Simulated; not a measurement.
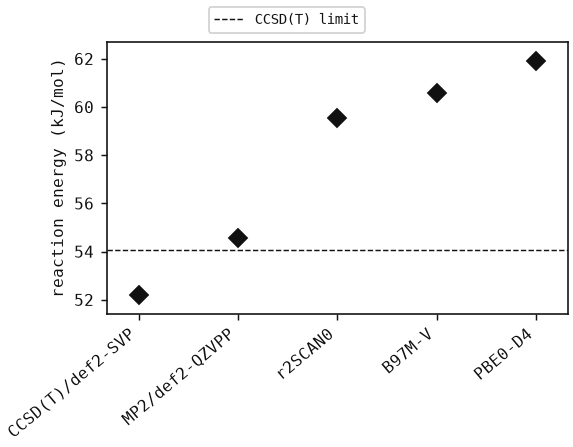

Electronic reaction energy of SnHSF ([F][Sn][SH]) [singlet] + NH₃ (N) → SnNH₂F ([NH2][Sn][F]) [singlet] + H₂S (S) (SMILES in brackets) at several levels (functionals in def2-TZVPP unless a basis is named), isolated molecules at PBE0-D4 triple-zeta geometries, minima by their frequencies, no zero-point or thermal terms. The line is frozen-core CCSD(T) at the basis limit (MP2 extrapolated from triple and quadruple zeta, plus CCSD(T) less MP2 in a smaller set). No dispersion term is added to r2SCAN0. The distance of CCSD(T)/def2-SVP and MP2/def2-QZVPP to the limit includes basis error. Core potentials past Kr.

Q: What range do the values span, the line included?

A: From 52.2 kJ/mol (CCSD(T)/def2-SVP) to 61.9 kJ/mol (PBE0-D4).

Q: What do zero-point energy and temperature add?

A: Zero-point change −9.2 kJ/mol; at 298.15 K and 1 bar the CCSD(T) limit plus thermal terms gives an enthalpy of reaction of 44.7 and a free energy of 43.6 kJ/mol (harmonic PBE0-D4 modes, ideal gas).

Caveats: outer-core shells are correlated without core-valence functions, which makes the correlated values less sure; spin-orbit coupling is left out, and with Sn it can shift these values.
